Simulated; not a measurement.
## Electronic structure of Cl₂O₂S (SMILES O=S(=O)(Cl)Cl) in real space

```xyz
5

O     0.8661    0.3003   -1.2466
S    -0.0685    0.1268   -0.1978
O    -1.3817    0.6537   -0.2410
Cl   -0.2096   -1.8452    0.1799
Cl    0.7937    0.7644    1.5056
```

Geometry: PBE0-D4/def2-TZVP.

Computed with isolated molecule in a Gaussian basis; Hartree-Fock.

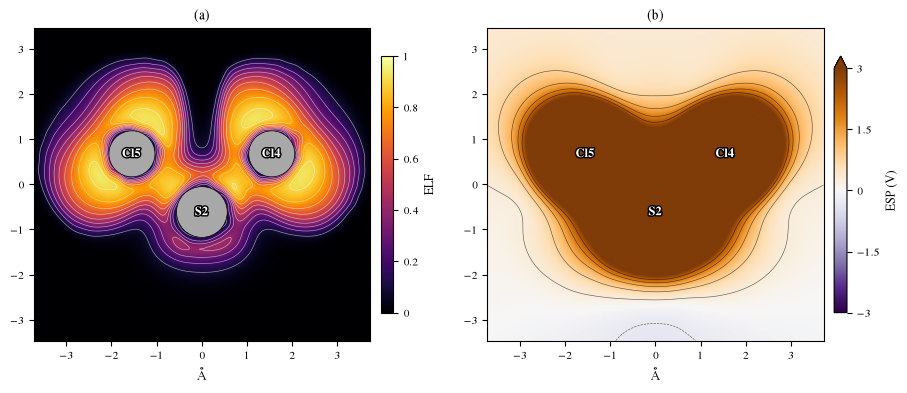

Figure 1. (a) ELF; (b) electrostatic potential on the plane of atoms Cl4, S2 and Cl5. Grey discs cover the atomic cores in the ELF map.

Question: Interpret the plot.

Answer: The plane passes through S and Cl nuclei. S–Cl (2.01 Å): the ELF peaks at about 0.90 between the atoms, as expected for a covalent bond. The ELF also peaks beside Cl5 and Cl4, away from the bonds: lone-pair regions. In this plane, outside the dense part of the molecule, the potential is most negative (−0.3 V) near O1 and O3, which lies off the plane.

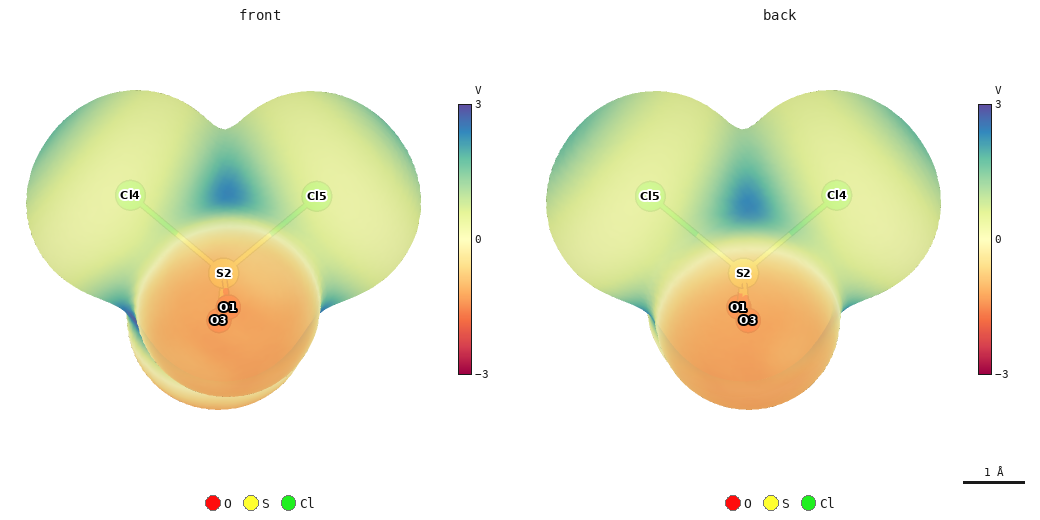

Figure 2. The electrostatic potential painted on the density surface at 0.004 e/bohr³, seen from the front and from behind; the colour scale runs from red (negative) to blue (positive).

Question: Describe the electrostatic potential map.

Answer: The most negative region (about −1.3 V, or −30 kcal/mol for a unit charge) lies over O1 and O3, the most positive (about +2.6 V, or +60 kcal/mol for a unit charge) over S2. Cl4 shows a σ-hole: about +1.7 V, or +39 kcal/mol for a unit charge at the tip opposite its bond, against about +0.5 V, or +12 kcal/mol for a unit charge on its flanks. Cl5 shows a σ-hole: about +1.7 V, or +39 kcal/mol for a unit charge at the tip opposite its bond, against about +0.4 V, or +9 kcal/mol for a unit charge on its flanks.

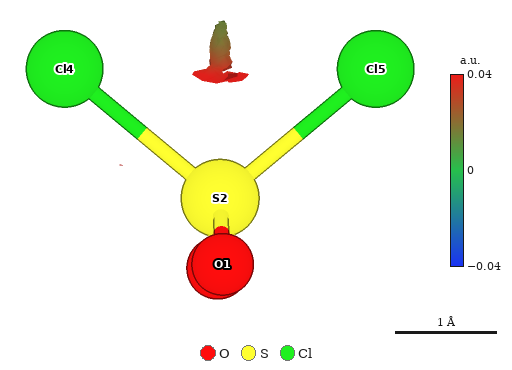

Figure 3. Non-covalent interaction (NCI) plot: the surface where the reduced density gradient is 0.6, for densities under 0.05 a.u., coloured by sign(λ₂)ρ; seen across its widest extent.

Question: Identify the weak interactions.

Answer: In the angle between S2, Cl4 and Cl5: mostly steric crowding (olive to red).

Timing: the run behind this (5 atoms in its input) took 3.3 s (wall time) on one thread of Arm Neoverse V2. The command was `dft run in.yaml --threads 1 --pin off --max-ram 2610MiB --events-out events.jsonl --progress --plain --runs-dir runs`. The host was shared with other jobs. The program was a development build.
